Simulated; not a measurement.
## Liquid Be13.9F57.7La0.7Li27.8 (281 atoms) by DFT dynamics

Aim: follow Be13.9F57.7La0.7Li27.8 (281 atoms) in the fluid state with forces from DFT, and read its local order and motion.

Method: Kohn-Sham DFT, PBE, PAW (set soft_2), plane waves.

**1. Set-up**

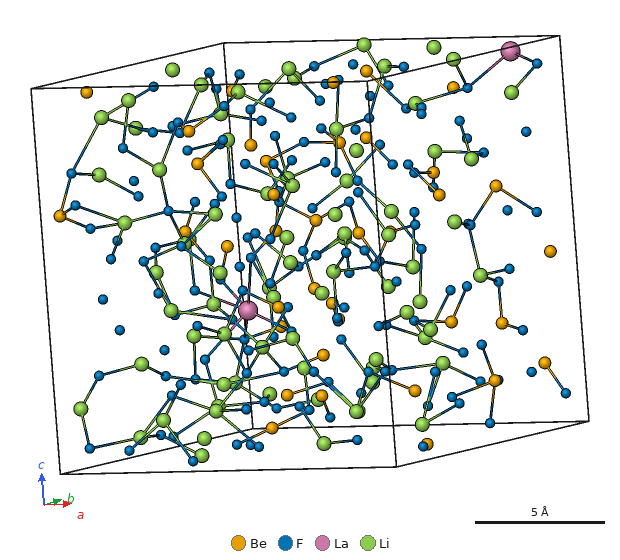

The starting structure, seen slightly off an axis (beryllium orange, fluorine blue, lanthanum pink, lithium green). Bonds to atoms that aren't drawn are left out. Some periodic images of atoms are drawn too.

The cell holds 281 atoms: 39 Be, 162 F, 2 La and 78 Li. Cell: a = 15.172 Å, b = 15.172 Å, c = 15.172 Å, α = 90.0°, β = 90.0°, γ = 90.0°. 281 atoms (39 Be, 162 F, 2 La, 78 Li) packed at random in a cube at 2.02 g/cm³ and pushed apart as soft spheres, cations and anions kept from their own kind; a start for melting by ab initio MD, not an equilibrated structure. The starting density is a measured one.

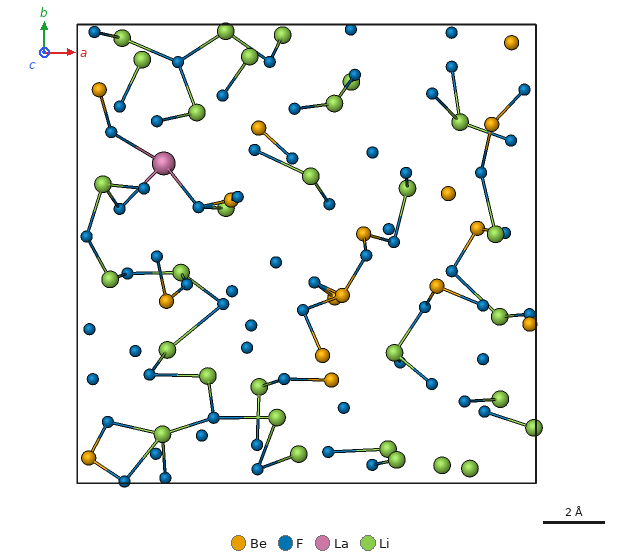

A slice 6 Å thick through the middle of the cell. Bonds to atoms that aren't drawn are left out.

Limits known from the start: The Brillouin zone is sampled at Γ only, in a cell whose shortest periodic width is 15 Å. No spin–orbit coupling is included, so levels derived from the heavy atoms are approximate.

**2. Single point at the start**

The forces at the start show how far the geometry lies from a minimum of this functional.

Contents of input.yaml:

```yaml
crystal:
  lattice:
    - [15.1719, 0.0, 0.0]
    - [0.0, 15.1719, 0.0]
    - [0.0, 0.0, 15.1719]
  atoms:
    - { symbol: Be, position: [0.79127, 0.85867, 0.70197] }
    - { symbol: Be, position: [0.88396, 0.36517, 0.01797] }
    - { symbol: Be, position: [0.51525, 0.50302, 0.23971] }
    - { symbol: Be, position: [0.39569, 0.77436, 0.34427] }
    [... 271 atom lines left out ...]
    - { symbol: Li, position: [0.18946, 0.5447, 0.9418] }
    - { symbol: Li, position: [0.73367, 0.36933, 0.18064] }
    - { symbol: Li, position: [0.5977, 0.87513, 0.33249] }
    - { symbol: Li, position: [0.37622, 0.9301, 0.64355] }
    - { symbol: Li, position: [0.92841, 0.04179, 0.81691] }
    - { symbol: Li, position: [0.15, 0.70049, 0.849] }
kpoints:
  mp_grid: { grid: [1, 1, 1] }
hamiltonian:
  xc: pbe
scf:
  occupations: { method: fermi_dirac, width: 0.113 }
output:
  forces: true
```

Run with:

```
> dft run input.yaml --threads 32 --pin off --max-ram 143360MiB --backend cuda --events-out ev --progress --plain --runs-dir out
```

The job ended after 2.9 s (1 × NVIDIA GB200 with 32 threads of Arm Neoverse V2, shared host; peak memory 1.8 GiB).

That memory is the host's; the program planned up to 10 GiB on the GPU. Forces of this run were stored rounded, and per-atom blocks of the log weren't kept.

The run gave:

```yaml
free_energy: -163124.5157 eV
free_energy_per_atom: -580.5143 eV/atom
scf_cycles: 17
r_m_s_force_component: 1.399 eV/Å
longest_force: 6.662 eV/Å
fermi_energy: 1.335 eV
```

The r.m.s. force component of 1.4 eV/Å sets the starting point.

Length of the force by element:

```
element  coordination  atoms  mean length of the force (eV/Å)  spread  least  most
     Be           all     39                             2.70    1.19  0.699  4.98
      F           all    162                             2.36   0.999  0.274  4.82
     La           all      2                             5.21    1.45   3.76  6.66
     Li           all     78                             1.45   0.574  0.390  3.89
```

**3. Melting at 1310 K**

The random start is held at a high temperature, to make it forget its packing.

Edit input.yaml of step 2 so:

```diff
@@ -15 +15,8 @@
   forces: true
+md:
+  timestep: 2
+  n_steps: 130
+  ensemble: nvt_langevin
+  temperature: 1310
+  initial_velocities: maxwell_boltzmann
+  seed: 7363
```

Wall time 2.7 min (1 × NVIDIA GB200 with 32 threads); peak memory 1.9 GiB; 8.8 min of CPU time.

That memory is the host's.

The program notes that it switched symmetry off.

The trajectory, sampled:

```
time (fs)  T (K)  potential (meV/atom)
      0.0   1305                   0.0
     16.0   3083                -258.7
     36.0   3828                -496.4
     52.0   3467                -549.7
     72.0   2889                -574.8
     88.0   2796                -636.6
    104.0   2866                -683.6
    124.0   2670                -715.1
    136.0   2532                -737.4
    156.0   2217                -759.4
    172.0   1986                -776.4
    188.0   2103                -813.6
    208.0   1859                -823.5
    224.0   1933                -852.6
    244.0   1718                -851.8
    260.0   1686                -866.4
```

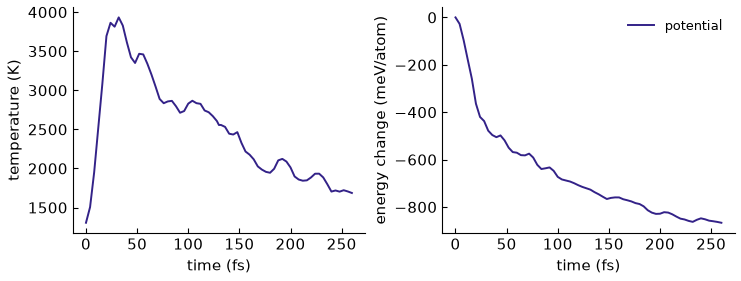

Temperature and energies against time.

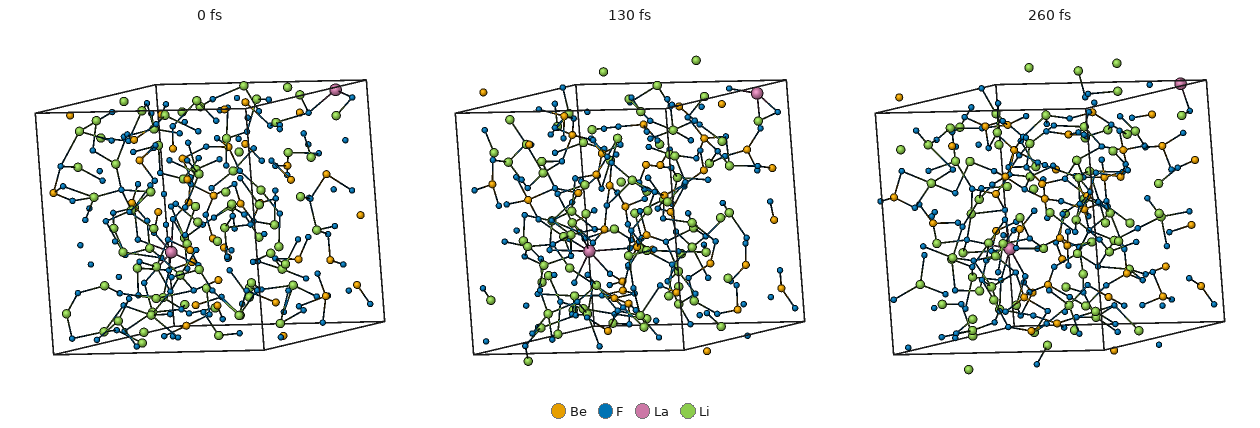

3 frames of the run. Bonds to atoms that aren't drawn are left out.

Mean square displacement from the first frame to the last: Be 3.0 Å², F 2.2 Å², La 0.45 Å², Li 6.5 Å².

Mean square displacement against time lag:

```
time lag (fs)  Be (Å²)   F (Å²)  La (Å²)  Li (Å²)
          2.0  0.00338  0.00126   1.5e-4  0.00361
         12.0    0.101   0.0429  0.00532    0.121
         22.0    0.241    0.129   0.0172    0.353
         38.0    0.415    0.307   0.0481    0.783
         50.0    0.527    0.442   0.0795     1.08
         60.0    0.611    0.547    0.110     1.32
         70.0    0.694    0.645    0.143     1.56
         82.0    0.812    0.756    0.185     1.84
         92.0    0.927    0.847    0.221     2.08
        108.0     1.11    0.992    0.280     2.46
        118.0     1.22     1.08    0.315     2.70
        130.0     1.37     1.19    0.354     2.99
```

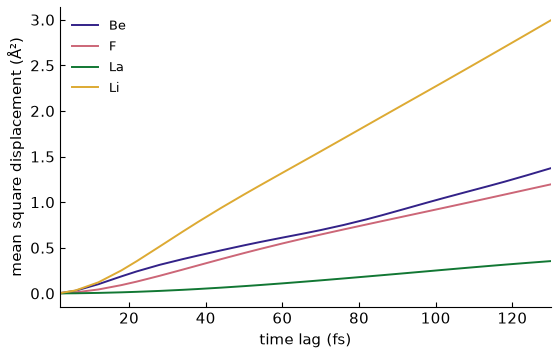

Mean square displacement, plotted against time lag.

Over the second half of 260 fs the temperature averages 2025 K, falling from about 2442 to 1740 K (means over the first and last quarter of that half). From first frame to last Li has the largest mean square displacement, 6.5 Å² at the end; the farthest move is 4.94 Å. By the end of the lags followed (0.13 ps), the least mobile element has a mean square displacement of 0.35 Å², too little over such short lags to show that the memory of the start is lost. The mean temperature of 2025 K lies well off the 1310 K of the input, so the thermostat hasn't yet brought the run to equilibrium. The run spans 0.26 ps, too short for its means to be equilibrium values.

**4. Brought to 873 K**

A Langevin thermostat brings the cell to the temperature of interest.

Contents of input.yaml:

```yaml
crystal:
  lattice:
    - [15.1719, 0.0, 0.0]
    - [0.0, 15.1719, 0.0]
    - [0.0, 0.0, 15.1719]
  atoms:
    - { symbol: Be, position: [0.75478, 0.02135, 0.729] }
    - { symbol: Be, position: [0.84135, 0.35392, 0.95928] }
    - { symbol: Be, position: [0.47525, 0.28291, 0.19524] }
    - { symbol: Be, position: [0.3922, 0.75241, 0.38675] }
    [... 271 atom lines left out ...]
    - { symbol: Li, position: [0.22137, 0.60305, 0.92238] }
    - { symbol: Li, position: [0.67441, 0.43694, 0.13745] }
    - { symbol: Li, position: [0.6565, 0.87988, 0.42835] }
    - { symbol: Li, position: [0.33029, 0.12842, 0.75802] }
    - { symbol: Li, position: [0.99731, 0.19998, 0.80075] }
    - { symbol: Li, position: [0.02545, 0.63677, 0.86606] }
kpoints:
  mp_grid: { grid: [1, 1, 1] }
hamiltonian:
  xc: pbe
scf:
  occupations: { method: fermi_dirac, width: 0.075 }
output:
  forces: true
md:
  timestep: 2
  n_steps: 160
  ensemble: nvt_langevin
  temperature: 873
  initial_velocities: maxwell_boltzmann
  seed: 822
```

Run time: 2.2 min. Hardware: 1 × NVIDIA GB200 with 32 threads; peak memory 1.8 GiB; 9.2 min of CPU time.

That memory is the host's.

The trajectory, sampled:

```
time (fs)  T (K)  potential (meV/atom)
      0.0    870                   0.0
     20.0   1206                 -49.9
     44.0   1222                 -64.9
     64.0   1163                 -72.6
     84.0   1207                 -89.2
    108.0   1108                 -91.6
    128.0   1023                 -89.7
    148.0   1084                -102.5
    172.0    960                -104.2
    192.0    987                -110.2
    212.0   1007                -118.2
    236.0   1031                -123.3
    256.0    956                -119.4
    276.0    969                -131.1
    300.0    905                -132.1
    320.0    957                -136.5
```

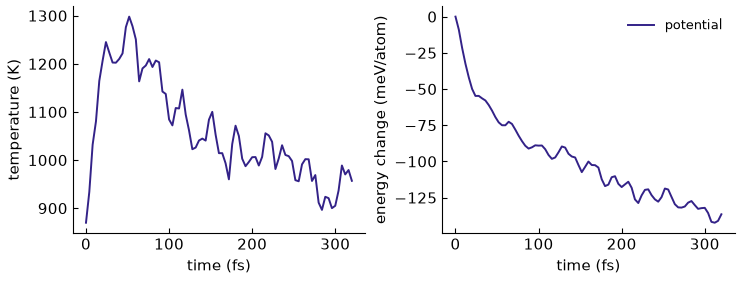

Temperature and energies against time.

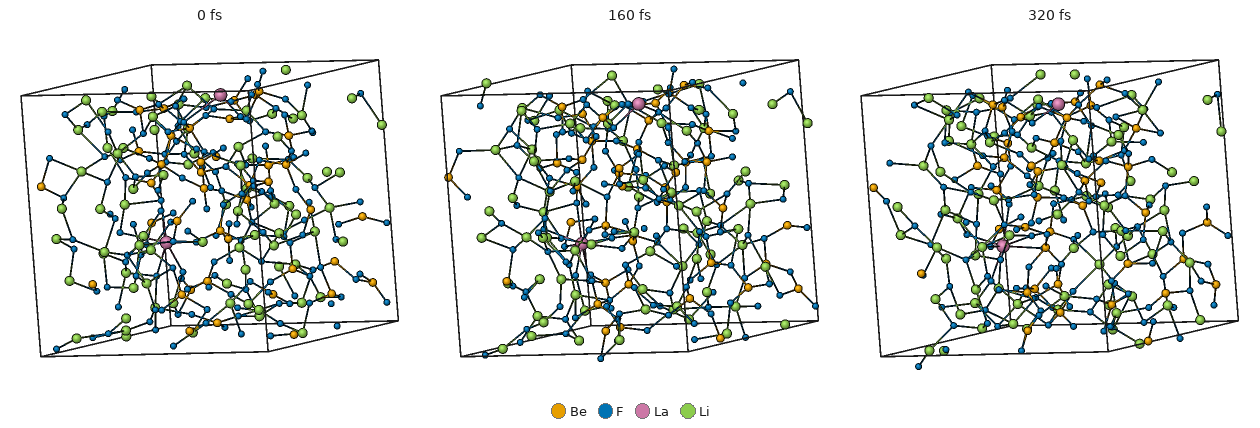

3 frames of the run. Bonds to atoms that aren't drawn are left out.

Mean square displacement from the first frame to the last: Be 0.60 Å², F 1.0 Å², La 0.35 Å², Li 1.9 Å².

The mean square displacement by time lag:

```
time lag (fs)  Be (Å²)  F (Å²)  La (Å²)  Li (Å²)
          2.0  0.00121  5.5e-4   7.2e-5  0.00152
         14.0   0.0435  0.0248  0.00328   0.0670
         28.0   0.0856  0.0826   0.0116    0.212
         48.0    0.128   0.180   0.0294    0.417
         60.0    0.162   0.237   0.0422    0.524
         74.0    0.194   0.298   0.0590    0.637
         86.0    0.228   0.347   0.0747    0.724
        100.0    0.268   0.403   0.0935    0.812
        112.0    0.299   0.449    0.109    0.876
        132.0    0.349   0.522    0.130    0.966
        146.0    0.381   0.569    0.140     1.02
        160.0    0.415   0.613    0.149     1.06
```

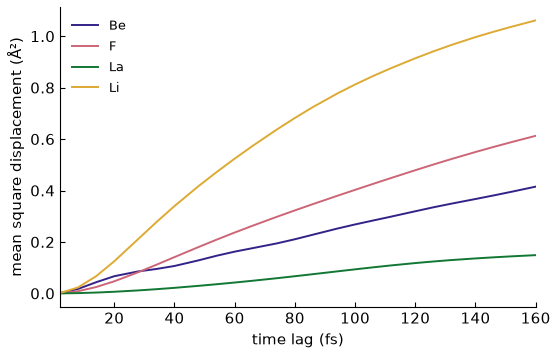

Mean square displacement against time lag.

Over the second half of 320 fs the temperature averages 987 K, falling from about 1012 to 938 K (means over the first and last quarter of that half). From first frame to last Li has the largest mean square displacement, 1.9 Å² at the end; the farthest move is 2.68 Å. The run spans 0.32 ps, too short for its means to be equilibrium values.

**5. Liquid at 873 K**

The hot cell is sampled with a Nosé–Hoover thermostat, which disturbs diffusion little, and with stress on.

Contents of input.yaml:

```yaml
crystal:
  lattice:
    - [15.1719, 0.0, 0.0]
    - [0.0, 15.1719, 0.0]
    - [0.0, 0.0, 15.1719]
  atoms:
    - { symbol: Be, position: [0.77045, 0.92211, 0.72612] }
    - { symbol: Be, position: [0.84072, 0.36439, 0.98336] }
    - { symbol: Be, position: [0.48415, 0.30964, 0.20025] }
    - { symbol: Be, position: [0.3704, 0.7124, 0.38813] }
    [... 271 atom lines left out ...]
    - { symbol: Li, position: [0.17839, 0.58594, 0.91785] }
    - { symbol: Li, position: [0.76407, 0.49107, 0.09436] }
    - { symbol: Li, position: [0.64443, 0.82676, 0.35292] }
    - { symbol: Li, position: [0.2781, 0.07712, 0.69465] }
    - { symbol: Li, position: [0.994, 0.21226, 0.80589] }
    - { symbol: Li, position: [0.02913, 0.6901, 0.80176] }
kpoints:
  mp_grid: { grid: [1, 1, 1] }
hamiltonian:
  xc: pbe
scf:
  occupations: { method: fermi_dirac, width: 0.075 }
output:
  forces: true
  stress: true
md:
  timestep: 2
  n_steps: 980
  ensemble: nvt_nose_hoover
  temperature: 873
  initial_velocities: maxwell_boltzmann
  seed: 6773
```

The job ended after 14 min (1 × NVIDIA GB200 with 32 threads; peak memory 1.9 GiB).

That memory is the host's.

The program notes that the SCF threshold is loose for the stress.

Rows from the run:

```
time (fs)  T (K)  potential (meV/atom)  conserved (meV/atom)
      0.0    873                   0.0                  0.00
    140.0    930                 -15.2                 -0.06
    260.0    834                 -17.4                 -0.07
    400.0    857                 -18.7                 -0.12
    520.0    878                 -15.3                 -0.09
    660.0    891                 -24.1                 -0.15
    780.0    842                 -30.4                 -0.23
    920.0    853                 -28.3                 -0.13
   1040.0    919                 -28.3                 -0.10
   1180.0    857                 -23.4                 -0.13
   1300.0    829                 -31.9                 -0.23
   1440.0    868                 -34.8                 -0.19
   1560.0    878                 -21.9                 -0.09
   1700.0    932                 -28.7                 -0.12
   1820.0    786                 -28.7                 -0.23
   1960.0    921                 -37.5                 -0.27
```

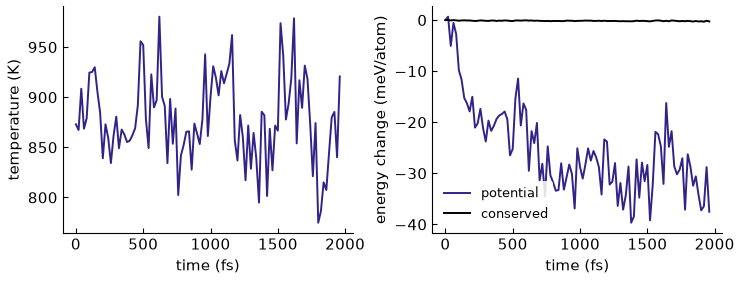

Temperature and energies against time.

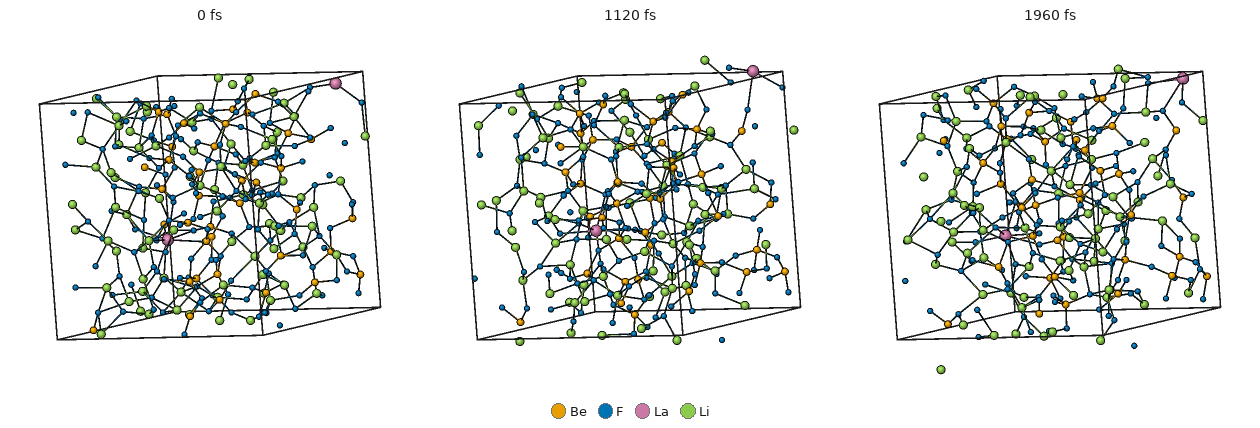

3 frames of the run. Bonds to atoms that aren't drawn are left out.

Mean square displacement from the first frame to the last: Be 2.1 Å², F 3.4 Å², La 0.27 Å², Li 6.2 Å².

The mean square displacement by time lag:

```
time lag (fs)  Be (Å²)  F (Å²)  La (Å²)  Li (Å²)
            2   9.6e-4  4.7e-4   5.9e-5  0.00127
          124    0.250   0.447    0.126    0.753
          246    0.426   0.745    0.267     1.22
          368    0.551   0.924    0.375     1.62
          490    0.657    1.07    0.419     1.98
          612    0.745    1.21    0.478     2.37
          734    0.840    1.37    0.543     2.77
          856    0.971    1.52    0.544     3.13
          980     1.11    1.70    0.531     3.58
```

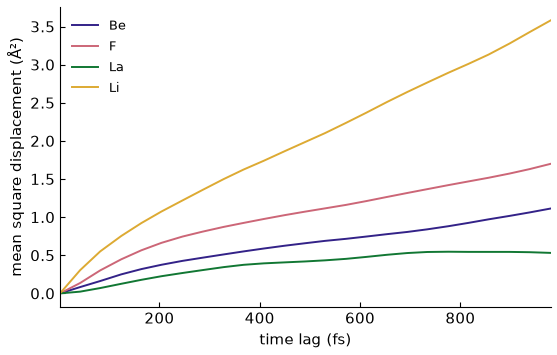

Mean square displacement, plotted against time lag.

The vibrational density of states has structure finer than the step of the table below, so its rows give means over 100 cm⁻¹, whole bins alone (the curve runs from 0 to 1498 cm⁻¹). Peaks (cm⁻¹: height): Be 74.4: 0.0875, 350.6: 0.0974, 764.9: 0.314, 828.6: 0.31; F 233.7: 1.47; La 63.7: 0.0531, 233.7: 0.0208; Li 159.3: 0.526, 244.3: 0.612.

From 785 steps of 2.0 fs, resolution about 21 cm-1. The vibrational density of states by wavenumber; means over each step; values in 1e-3 per cm⁻¹:

```
wavenumber (cm⁻¹)       Be        F       La       Li
              100   0.0832     1.35   0.0346    0.379
              200   0.0646     1.38   0.0111    0.504
              300   0.0696     1.11  0.00338    0.550
              400   0.0777    0.642  0.00229    0.480
              500   0.0788    0.386   7.1e-4    0.407
              600    0.107    0.239   2.8e-4    0.204
              700    0.219    0.100   1.2e-4   0.0847
              800    0.296   0.0861   9.5e-5   0.0429
              900    0.211   0.0613   4.1e-5   0.0234
             1000   0.0629   0.0216   1.4e-5   0.0118
             1100   0.0176  0.00805   2.8e-6  0.00582
             1200  0.00894  0.00417   1.1e-6  0.00292
             1300  0.00622  0.00273   7.2e-7  0.00150
             1400  0.00450  0.00185   2.9e-7   8.6e-4
```

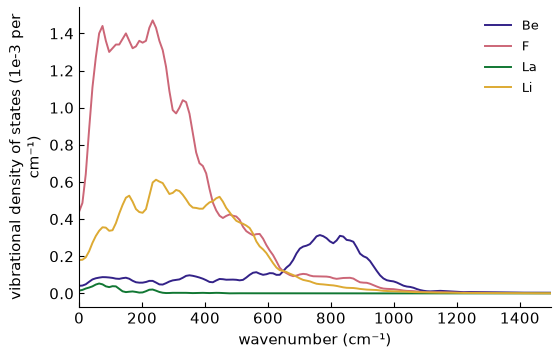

Vibrational density of states, plotted against wavenumber.

Over the second half of 1960 fs the temperature averages 878 K with swings of 48 K r.m.s. The conserved energy stays within 0.32 meV/atom. From first frame to last Li has the largest mean square displacement, 6.2 Å² at the end; the farthest move is 4.86 Å. By the end of the lags followed (0.98 ps), the least mobile element has a mean square displacement of 0.53 Å². The slope of the later half of the mean square displacement gives diffusion coefficients of about 5.4e-5 cm²/s (Li); over so short a run these are rough. Distinct peaks of the vibrational density of states (Be) stand at 74, 351, 765 and 829 cm⁻¹; the one at 765 cm⁻¹ is strongest. The run spans 1.96 ps, short against slow rearrangements.

[end of part 1 of 2]

[Logs are printed without paths, hosts, clocks, repeated set-up lines and the standing remarks that a program may print on its own settings, such as how far it seeks lower states.]

[Hosts, paths, dates, database ids (printed as entryN), source tags and the programs' standing remarks are cut or masked in the printed files.]
